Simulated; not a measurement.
## A series of single points on ZnO

System: ZnO (slab, 4 atoms in the cell).
Method: DFT PBE+D3(BJ), scalar-relativistic, plane waves, PAW, PAW set soft_1, no spin polarisation.

The 6 runs differ only in the geometry, by a strain of the cell at fixed fractional positions. Against run 4, the strain is εxx = η and εyy = η.

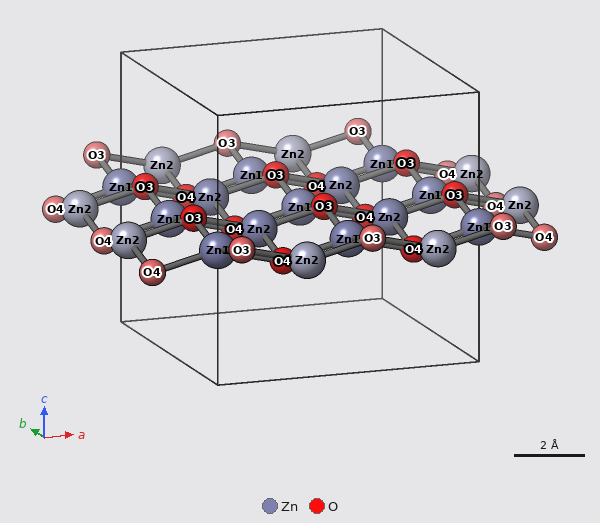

Figure 1. The structure of run 4 (ball-and-stick view of the 2 × 2 repeat of the cell, with the vacuum cut short, seen slightly off an axis; neighbours outside the cell are drawn fainter; atoms are numbered from 1 in the order of the input).

### Input of run 4
```yaml
crystal:
  lattice:
    - [3.991, 0.0, 0.0]
    - [0.0, 3.991, 0.0]
    - [0.0, 0.0, 30.0]
  atoms:
    - { symbol: Zn, position: [0.0, 0.0, 0.5] }
    - { symbol: Zn, position: [0.5, 0.5, 0.5] }
    - { symbol: O, position: [0.0, 0.5, 0.51605] }
    - { symbol: O, position: [0.5, 0.0, 0.48395] }
  periodic: [true, true, false]
basis:
  ecutwfc: 420
kpoints:
  mp_grid: { grid: [8, 8, 1] }
hamiltonian:
  xc: pbe
  pseudopotentials: { kind: paw, paw: { folder: soft_1 } }
  dispersion: d3bj
scf:
  occupations: { method: gaussian, width: 0.02 }
output:
  forces: true
  stress: true
  eigenvalues: true
```

Command:
```bash
dft run input.yaml --threads 1 --pin off --max-ram 3072MiB --backend cpu --events-out ev --progress --plain --runs-dir out
```

Lattice vectors (Å) and fractional positions of run 4:
```
   3.991000    0.000000    0.000000
   0.000000    3.991000    0.000000
   0.000000    0.000000   30.000000
Zn  0.000000  0.000000  0.500000
Zn  0.500000  0.500000  0.500000
O   0.000000  0.500000  0.516050
O   0.500000  0.000000  0.483950
```

Run 5 differs from it as follows:
```diff
-    - [3.991, 0.0, 0.0]
-    - [0.0, 3.991, 0.0]
+    - [4.094, 0.0, 0.0]
+    - [0.0, 4.094, 0.0]
```

### Results, with one run withheld

```csv
run,strain parameter η (%),"free energy per atom, from the lowest run given (meV)",gap on the mesh (eV)
1,−7.7925,162.64,2.16
2,−5.2117,44.65,2.03
3,−2.6059,0.00,1.88
4,0.0000,13.76,1.72
5,2.5808,?,?
6,5.1867,165.06,1.39
```

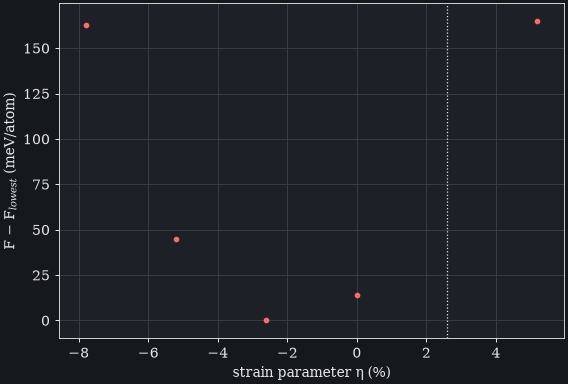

Figure 2. Free energy per atom of the runs given; the dotted line marks run 5.

What should run 5 give?

A cubic polynomial in the coordinate, fitted to the 5 runs given, misses them by at most 0.41 meV per atom. With x = η + 2.0847, it reads F = −1.8715 − 0.57299 x + 4.1942 x² − 0.13183 x³ (meV per atom). At run 5 it gives 73.36 meV per atom, and the run itself gives 71.96. The fit has its minimum at η = −2.0162 %. So low a polynomial doesn't follow these energies more closely. The gap on the mesh goes, without turning, from 2.16 eV in run 1 to 1.39 eV in run 6; run 5 has 1.56 eV. These are gaps of this functional on this mesh, which can miss the band edges; they aren't the measured gap.

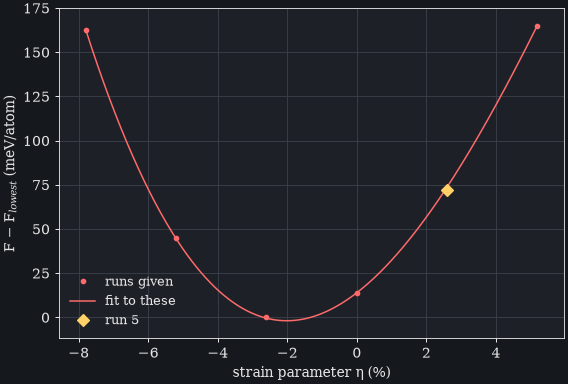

Figure 3. The fit and the withheld run.

### Output, shortened to warnings, some set-up lines, iterations and results (run 5)
```
Basis set: ecut = 420 eV, 9845 PW (Γ), exchange–correlation on 60×60×432 points (8 copies of the dense FFT grid, shifted against one another)
Symmetry: 16 space group operations
k-points: 15 of 64
Initial density: superposition of atomic densities (neutral atoms: chi_scale 0, normalization atom)
[...]
SCF iter   1: F=—  HF=-7776.395975 eV  |F-HF|=—  |Δ(HF+E_count)|=         —  Δρ=4.95e-2  dr2=1.49e1  ethr=3.10e-3  ⟨swp⟩=11.7  Hψ=2484  notcnv=0
SCF iter   2: F=—  HF=-7773.510598 eV  |F-HF|=—  |Δ(HF+E_count)|=    2.89e0  Δρ=3.94e-2  dr2=4.62e0  ethr=3.10e-3  ⟨swp⟩=4.8  Hψ=1093  notcnv=0
SCF iter   3: F=—  HF=-7772.482702 eV  |F-HF|=—  |Δ(HF+E_count)|=    1.03e0  Δρ=8.03e-3  dr2=2.72e-1  ethr=3.10e-3  ⟨swp⟩=3.5  Hψ=852  notcnv=0
SCF iter   4: F=—  HF=-7772.440348 eV  |F-HF|=—  |Δ(HF+E_count)|=   4.24e-2  Δρ=5.55e-3  dr2=8.47e-2  ethr=7.56e-4  ⟨swp⟩=3.5  Hψ=962  notcnv=0
SCF iter   5: F=—  HF=-7772.409232 eV  |F-HF|=—  |Δ(HF+E_count)|=   3.11e-2  Δρ=1.40e-3  dr2=1.11e-2  ethr=2.35e-4  ⟨swp⟩=2.4  Hψ=776  notcnv=0
SCF iter   6: F=—  HF=-7772.406897 eV  |F-HF|=—  |Δ(HF+E_count)|=   2.34e-3  Δρ=5.85e-4  dr2=2.58e-3  ethr=3.09e-5  ⟨swp⟩=3.5  Hψ=734  notcnv=0
SCF iter   7: F=—  HF=-7772.406392 eV  |F-HF|=—  |Δ(HF+E_count)|=   5.04e-4  Δρ=1.95e-4  dr2=2.95e-4  ethr=7.16e-6  ⟨swp⟩=2.5  Hψ=560  notcnv=0
SCF iter   8: F=—  HF=-7772.406330 eV  |F-HF|=—  |Δ(HF+E_count)|=   6.24e-5  Δρ=3.08e-5  dr2=7.05e-6  ethr=8.19e-7  ⟨swp⟩=2.2  Hψ=596  notcnv=0
SCF iter   9: F=—  HF=-7772.406423 eV  |F-HF|=—  |Δ(HF+E_count)|=   9.30e-5  Δρ=6.33e-6  dr2=2.67e-7  ethr=1.96e-8  ⟨swp⟩=2.5  Hψ=638  notcnv=0
SCF iter  10: F=-7772.406423 eV  HF=-7772.406423 eV  |F-HF|=4.58e-9  |Δ(HF+E_count)|=   1.87e-8  Δρ=1.05e-6  dr2=3.83e-9  ethr=2.78e-10  ⟨swp⟩=10.3  Hψ=2200  notcnv=0
SCF 1 converged in 10 iterations: F = -7772.406423 eV  dr2 = 3.83e-9
SCF converged after 10 iterations
Free energy (F): -7772.406423 eV
Harris-Foulkes:  -7772.406423 eV  (|F-HF|=4.58e-9)
Internal energy: -7772.406423 eV  (E = F + TS)
E sigma→0 (E₀):  -7772.406423 eV
Fermi energy:    -5.121810 eV
--- Per-component energies (eV) ---
  E_band       = -399.513502
  E_kinetic    = 620.099350
  E_local      = -52633.499773  (includes V_loc(G=0)·N_el)
  E_nonlocal   = 1754.319139
  E_hartree    = 25534.998392
  E_xc         = -295.119806
  E_vxc        = -278.069259  (∫ρ·V_xc dr)
  E_paw        = -4124.371021  (= ΣΔE_a)
  E_vpaw       = -932.358119  (= ΣTr[D̂ρ^β])
  E_aug_tail   = 0.000937  (compensation charges beyond the density's cutoff)
  E_ewald      = 21371.523088
  E_disp       = -0.356727  (pairwise vdW)
  E_smearing   = -0.000000  (= −TS)
  E_closure    = 0.000000  (closes the sum)
  Σ components = -7772.406423   (vs F -7772.406423, Δ=0.00e0)
--- Forces (eV/Å), atoms counted from 1 ---
  atom   1  Zn    -0.00000000     0.00000000    -0.00000000
  atom   2  Zn    -0.00000000     0.00000000     0.00000000
  atom   3  O      0.00000000     0.00000000    -0.50682893
  atom   4  O      0.00000000     0.00000000     0.50682893
  max |Σ_I F_I| component: 1.11e-16 eV/Å
--- 2D stress c σ (N/m, compression-positive) ---
       -5.827459       0.000000       0.000000
        0.000000      -5.827459       0.000000
        0.000000       0.000000       0.000000
  P = ½ c Tr σ = -5.8275 N/m
  ° read free of the cell's end (the report's vacuum.weakly_bound_levels)
```

Cost: 6 timed runs behind this (PBE+D3(BJ) single point; inputs of 4 atoms) took 6.8 to 9.7 s of wall time each (median 7.4 s), on one thread of Intel Xeon 6975P-C (Granite Rapids). The hosts were shared, so the times are rough. The program was a development build.
